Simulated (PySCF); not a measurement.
**C₆H₁₁ClOSi: density, localisation and related maps**

Input

```
{"job": {"kind": "nmr", "xc": "PBE0", "basis": "pcSseg-1"}, "charge": 0, "multiplicity": 1}
C      2.640962     1.265351     0.654002
C      2.160927     0.968714    -0.540025
C      1.744144    -0.396608    -0.965661
Si    -0.152978    -0.576453    -1.088716
O     -0.604272    -2.037187    -1.633161
C     -0.858165    -0.295949     0.684492
Cl    -0.267835    -1.681125     1.681610
C     -2.336142    -0.271914     0.714349
C     -3.052975     0.808014     0.972832
H      2.779407     0.509893     1.410338
H      2.917523     2.269456     0.926655
H      2.028482     1.746617    -1.280499
H      2.137398    -1.131869    -0.260875
H      2.170558    -0.618224    -1.944878
H     -0.796659     0.331447    -2.029423
H     -0.534579    -2.815069    -1.082168
H     -0.444613     0.597962     1.149319
H     -2.818922    -1.208799     0.471923
H     -4.128383     0.796630     0.940788
H     -2.589026     1.749790     1.216062
```

Command:

```sh
OMP_NUM_THREADS=1 python probes_run.py task.json out
```

Geometry: GFN2-xTB.

Method: PBE0/pcSseg-1, SCF density, gas phase, non-relativistic (PySCF 2.14.0).

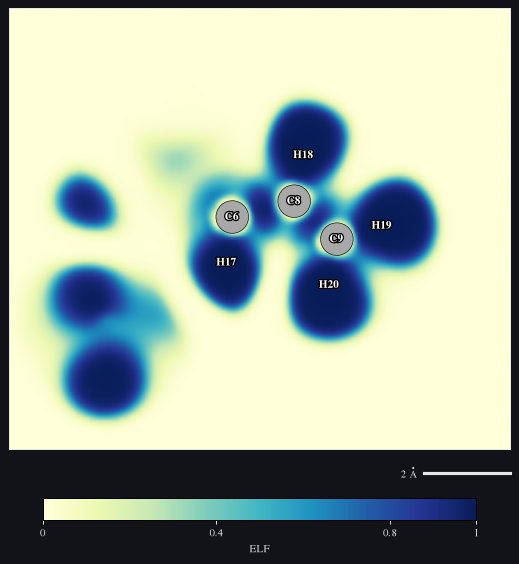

Figure 1. Electron localisation function on the plane of atoms C8, C9 and H20. Grey discs cover the atomic cores.

Question: Describe what can be read from this map.

Answer:
- Atoms in the plane: C and H.
- C–C (1.32 Å): the ELF peaks at about 0.95 between the atoms (a short, multiple covalent bond).
- C–C (1.48 Å): the ELF peaks at about 0.95 between the atoms (a shared electron pair).
- C–H (1.08 Å): the ELF climbs to about 1 towards the hydrogen, as it does in any bond to H: a covalent bond by its length.

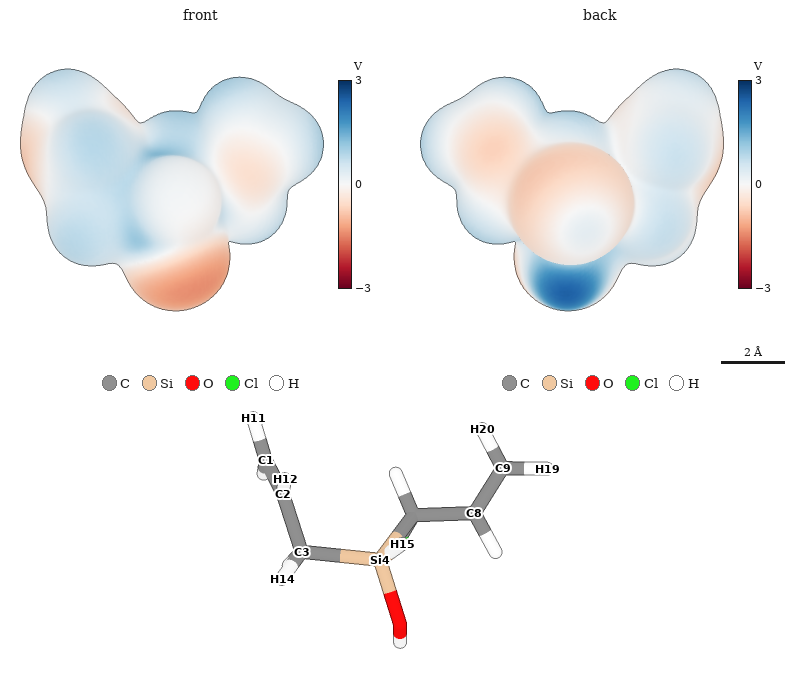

Figure 2. The electrostatic potential painted on the density surface at 0.002 e/bohr³, seen from the front and from behind; the colour scale runs from red (negative) to blue (positive). The bare structure is drawn below in the same view.

Question: Describe the electrostatic potential map.

Answer: The most negative region (about −1.3 V, or −30 kcal/mol for a unit charge) lies over O5, the most positive (about +2.3 V, or +53 kcal/mol for a unit charge) over H16. O5 is a likely acceptor of a hydrogen bond.

Question: What dipole moment does the calculation give?

Answer: Its dipole moment is 0.70 D.

The PBE0/pcSseg-1 NMR shielding run behind this (20 atoms in its input) needed 65 s (wall time) on one thread of Arm Neoverse V1, with a peak memory of 0.97 GiB. The host was shared, so the time is rough.
